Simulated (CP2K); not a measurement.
**A workflow on CH5AlBrN (SMILES [CH3][Al]([NH2])[Br])**

Aim: a geometry optimisation (GFN1-xTB), then a short trajectory (GFN1-xTB) of CH5AlBrN. 

The calculation is run with CP2K 2026.2.

3 further runs of the same task are left out: 1 that didn't finish, 2 set aside as unsound or not needed.

## (1) The structure to begin with

CH5AlBrN: 9 atoms, total charge 0, spin state singlet. SMILES: `[CH3][Al]([NH2])[Br]`. The shape is that of a PBE0-D4/def2-TZVP optimisation. The run starts from this shape.

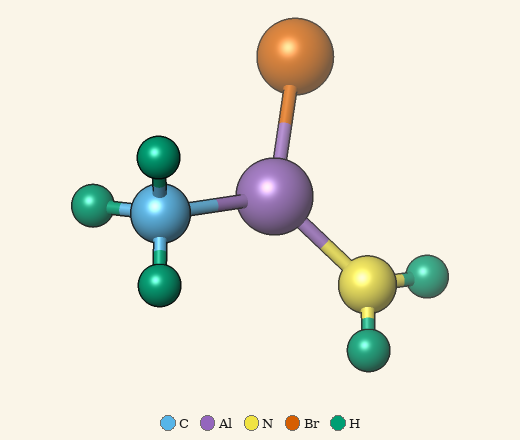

Viewed from a chosen angle; carbon blue, aluminium purple, nitrogen yellow, bromine orange, hydrogen teal.

## (2) A geometry optimisation at GFN1-xTB (run 1)

Input file mol.inp:

```
&GLOBAL
   PROJECT mol
   RUN_TYPE GEO_OPT
   PRINT_LEVEL LOW
&END GLOBAL

&FORCE_EVAL
   METHOD QUICKSTEP
   &DFT
      &QS
         METHOD XTB
         EPS_DEFAULT 1.0E-10
         &XTB
            GFN_TYPE 1
            CHECK_ATOMIC_CHARGES F
         &END XTB
      &END QS
      &POISSON
         PERIODIC NONE
         POISSON_SOLVER ANALYTIC
      &END POISSON
      &SCF
         SCF_GUESS ATOMIC
         EPS_SCF 1.0E-06
         MAX_SCF 150
         ADDED_MOS 2
         &DIAGONALIZATION
            ALGORITHM STANDARD
         &END DIAGONALIZATION
         &MIXING
            METHOD BROYDEN_MIXING
            ALPHA 0.4
            NBUFFER 8
         &END MIXING
         &SMEAR ON
            METHOD FERMI_DIRAC
            ELECTRONIC_TEMPERATURE [K] 300
         &END SMEAR
      &END SCF
      &PRINT
         &MOMENTS
            PERIODIC F
            REFERENCE COM
            MAX_MOMENT 1
         &END MOMENTS
         &MULLIKEN OFF
         &END MULLIKEN
         &HIRSHFELD OFF
         &END HIRSHFELD
      &END PRINT
   &END DFT
   &SUBSYS
      &CELL
         ABC 13.7 16.2 16
         PERIODIC NONE
      &END CELL
      &COORD
         UNIT bohr
         C     -0.2585145     2.5925153    -1.1744648
         Al    -0.1207535    -1.0047674    -0.5132496
         N      0.6213419    -2.3175601     2.4507858
         Br    -0.9320129    -3.8285851    -3.6331874
         H     -2.1138476     3.1341108    -1.9054109
         H      0.1141395     3.7068868     0.5234541
         H      1.1300562     3.1265519    -2.6091449
         H      1.0253654    -1.3129817     4.0152901
         H      0.7010884    -4.1838536     2.8134243
      &END COORD
      &TOPOLOGY
         &CENTER_COORDINATES
         &END CENTER_COORDINATES
      &END TOPOLOGY
   &END SUBSYS
&END FORCE_EVAL

&MOTION
   &GEO_OPT
      OPTIMIZER BFGS
      MAX_ITER 100
      MAX_FORCE 4.5E-04
      RMS_FORCE 3.0E-04
   &END GEO_OPT
   &PRINT
      &TRAJECTORY
         &EACH
            GEO_OPT 1
         &END EACH
      &END TRAJECTORY
      &FORCES ON
         &EACH
            GEO_OPT 1
         &END EACH
      &END FORCES
      &RESTART OFF
      &END RESTART
      &RESTART_HISTORY OFF
      &END RESTART_HISTORY
   &END PRINT
&END MOTION
```

Launch:

```sh
$ OMP_NUM_THREADS=1 cp2k.psmp -i mol.inp -o mol.out
```

Output:

```text
CP2K| version string:                                       CP2K version 2026.2
[...]
 GLOBAL| Method name                                                        CP2K
[...]
 GLOBAL| Run type                                                        GEO_OPT
[...]
                             - Atoms:                                          9
[...]
                             - Spherical basis functions:                     36
[...]
 Number of electrons:                                                         24
[...]
     1 NoMix/Diag. 0.40E+00    0.0     0.68548640       -13.1888233699 -1.32E+01
[...]
  *** SCF run converged in    41 steps ***
[...]
 ENERGY| Total FORCE_EVAL ( QS ) energy [hartree]            -13.258227574021433
[...]
 OPT| Step number                                                              0
[...]
 OPT| Total energy [hartree]                                      -13.2582275740
[...]
 OPT| Step number                                                              5
[...]
 OPT| Total energy [hartree]                                      -13.2593846057
[...]
 OPT| Step number                                                              6
[...]
 OPT| Total energy [hartree]                                      -13.2593853628
[...]
 ***                    GEOMETRY OPTIMIZATION COMPLETED                      ***
[...]
    18 Broy./Diag. 0.40E+00    0.0     0.00000056       -13.2593844730  1.44E-07
  *** SCF run converged in    18 steps ***
[...]
  Fermi energy:                                                -0.26631748946202
[...]
 TB_DIPOLE| Moment [Debye]          0.16720042       0.84212833       0.63092518
 TB_DIPOLE| Derivative [a.u.]       0.00000000       0.00000000       0.00000000
 ENERGY| Total FORCE_EVAL ( QS ) energy [hartree]            -13.259384473030170
[...]
```

Wall time 1.8 s (1 thread of Intel Xeon Platinum 8375C at 2.90GHz (Ice Lake), shared host); peak memory 0.19 GiB.

Step by step:

| step | energy from the first frame kept (eV) | largest force (eV/Å) |
| --- | --- | --- |
| 1 | 0.0000 | 0.4379 |
| 2 | -0.0056 | 0.2369 |
| 3 | -0.0084 | 0.0522 |
| 4 | -0.0085 | 0.0210 |
| 5 | -0.0086 | 0.0178 |
| 6 | -0.0087 | 0.0155 |
| 7 | -0.0086 | 0.0155 |

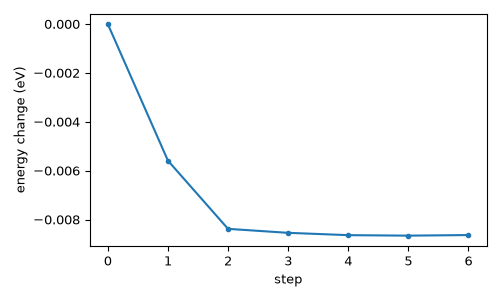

Energy along the run.

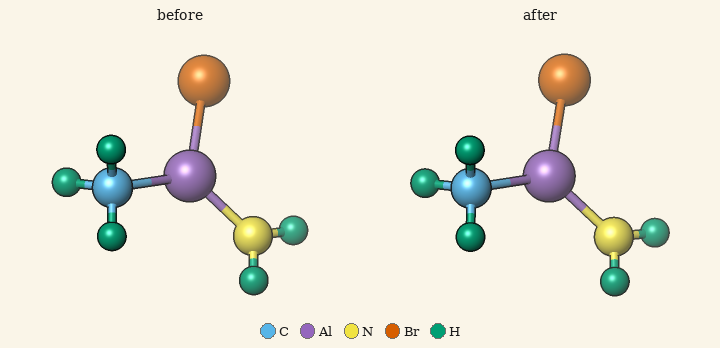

Before and after, at one scale.

After the run. Bond lengths: C1–Al2 1.959 Å, Al2–N3 1.794 Å, Al2–Br4 2.305 Å, C1–H5 1.095 Å, C1–H6 1.093 Å, C1–H7 1.095 Å, N3–H8 1.010 Å, N3–H9 1.010 Å. Some angles: C1–Al2–N3 123.9°, C1–Al2–Br4 121.5°, N3–Al2–Br4 114.6°, Al2–C1–H5 110.8°, Al2–C1–H6 112.3°, Al2–C1–H7 110.6°, Al2–N3–H8 124.8°, Al2–N3–H9 126.6°, H5–C1–H6 107.9°, H5–C1–H7 107.2°.

## (3) Molecular dynamics at GFN1-xTB (NVE dynamics) (run 2)

Input file mol.inp:

```
&GLOBAL
 PROJECT mol
 RUN_TYPE MD
 PRINT_LEVEL LOW
 SEED 9134
&END
&FORCE_EVAL
 METHOD QS
 &DFT
  &QS
   METHOD XTB
   EPS_DEFAULT 1.0E-10
   &XTB
    GFN_TYPE 1
    CHECK_ATOMIC_CHARGES F
   &END
  &END
  &POISSON
   PERIODIC NONE
   POISSON_SOLVER ANALYTIC
  &END
  &SCF
   SCF_GUESS ATOMIC
   EPS_SCF 1.0E-06
   MAX_SCF 150
   ADDED_MOS 2
   &DIAGONALIZATION
    ALGORITHM STANDARD
   &END
   &MIXING
    METHOD BROYDEN_MIXING
    ALPHA 0.4
    NBUFFER 8
   &END
   &SMEAR ON
    METHOD FERMI_DIRAC
    ELECTRONIC_TEMPERATURE [K] 300
   &END
  &END
  # extra output
  &PRINT
   &MOMENTS
    PERIODIC F
    REFERENCE COM
    MAX_MOMENT 1
   &END
   &MULLIKEN OFF
   &END
   &HIRSHFELD OFF
   &END
  &END
 &END
 # structure
 &SUBSYS
  &CELL
   ABC 13.7 16.2 16.1
   PERIODIC NONE
  &END
  &COORD
   UNIT bohr
   C     13.1739384    18.1848950    13.7355953
   Al    13.3085720    14.5435515    14.3864585
   N     14.0634722    13.1857606    17.3994983
   Br    12.4917964    11.6404786    11.2431807
   H     11.3144838    18.7326132    13.0118699
   H     13.5471669    19.2994706    15.4335539
   H     14.5693972    18.7221422    12.3050310
   H     14.4691926    14.1840141    18.9740351
   H     14.1575201    11.3267765    17.8190837
  &END
  &TOPOLOGY
   &CENTER_COORDINATES
   &END
  &END
 &END
&END
&MOTION
 &MD
  ENSEMBLE NVE
  STEPS 30
  TIMESTEP 0.25
  TEMPERATURE 100
 &END
 &PRINT
  &TRAJECTORY
   &EACH
    MD 1
   &END
  &END
  &FORCES ON
   &EACH
    MD 1
   &END
  &END
  &RESTART OFF
  &END
  &RESTART_HISTORY OFF
  &END
 &END
&END
```

Launch:

```sh
$ OMP_NUM_THREADS=1 cp2k.psmp mol.inp > mol.out
```

Output:

```text
CP2K| version string:                                       CP2K version 2026.2
[...]
 GLOBAL| Method name                                                        CP2K
[...]
 GLOBAL| Run type                                                             MD
[...]
                             - Atoms:                                          9
[...]
                             - Spherical basis functions:                     36
[...]
 Number of electrons:                                                         24
[...]
     1 NoMix/Diag. 0.40E+00    0.0     0.70949564       -13.1856979660 -1.32E+01
[...]
  *** SCF run converged in    57 steps ***
[...]
 ENERGY| Total FORCE_EVAL ( QS ) energy [hartree]            -13.259386389856727
[...]
 MD| Step number                                                               1
[...]
    20 Broy./Diag. 0.40E+00    0.0     0.00000034       -13.2579889408 -3.05E-07
  *** SCF run converged in    20 steps ***
[...]
  Fermi energy:                                                -0.26513942027669
[...]
 TB_DIPOLE| Moment [Debye]          0.12205326       0.73666974       0.62708084
 TB_DIPOLE| Derivative [a.u.]      -0.00007395      -0.00000275      -0.00007688
 ENERGY| Total FORCE_EVAL ( QS ) energy [hartree]            -13.257989041976254
[...]
 MD| Temperature [K]                              58.139496            76.014106
[...]
```

It took 2.6 s on 1 thread of Intel Xeon Platinum 8375C at 2.90GHz (Ice Lake), shared host; peak memory 0.2 GiB.

Steps, from the record of the run:

| step | potential energy change (eV) | largest force (eV/Å) | temperature (K) |
| --- | --- | --- | --- |
| 0 | 0.0000 | 0.0155 | 100 |
| 2 | 0.0023 | 0.3435 | 98 |
| 4 | 0.0085 | 0.6786 | 91 |
| 6 | 0.0169 | 0.9699 | 81 |
| 8 | 0.0250 | 1.1797 | 73 |
| 10 | 0.0303 | 1.2771 | 67 |
| 12 | 0.0314 | 1.2468 | 66 |
| 14 | 0.0285 | 1.0935 | 69 |
| 16 | 0.0234 | 0.8625 | 74 |
| 18 | 0.0186 | 0.6036 | 80 |
| 20 | 0.0161 | 0.6819 | 82 |
| 22 | 0.0169 | 0.7501 | 81 |
| 24 | 0.0210 | 0.8015 | 77 |
| 26 | 0.0269 | 0.8309 | 70 |
| 28 | 0.0332 | 0.9200 | 63 |
| 30 | 0.0380 | 1.0485 | 58 |

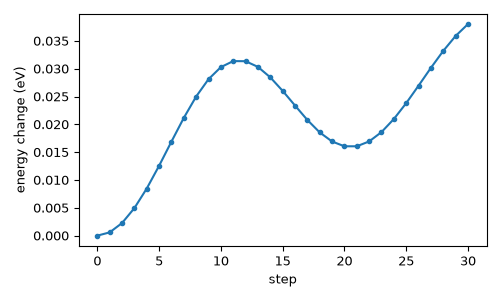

Energy along the run.

## (4) Summary of results

```
                                                  quantity         value
                  run 1, GFN1-xTB: total energy at the end  -13.25938 Eh
run 1, GFN1-xTB: dipole moment (from atomic charges alone)        1.07 D
                        run 1, GFN1-xTB: dispersion energy  -7.16 kJ/mol
       run 2, GFN1-xTB: potential energy of the last frame  -13.25799 Eh
```

In words: The dipole (run 1, GFN1-xTB) comes from point charges on the atoms alone, without atomic dipoles, so it is partial. The optimisation (run 1, GFN1-xTB) took 6 steps and changed the energy by -0.031 eV. The run spans only 8 fs, so it is not equilibrated: the temperature averages 74 K over its second half, against 100 K at the start, as kinetic energy flows into the vibrations of a start near a minimum.
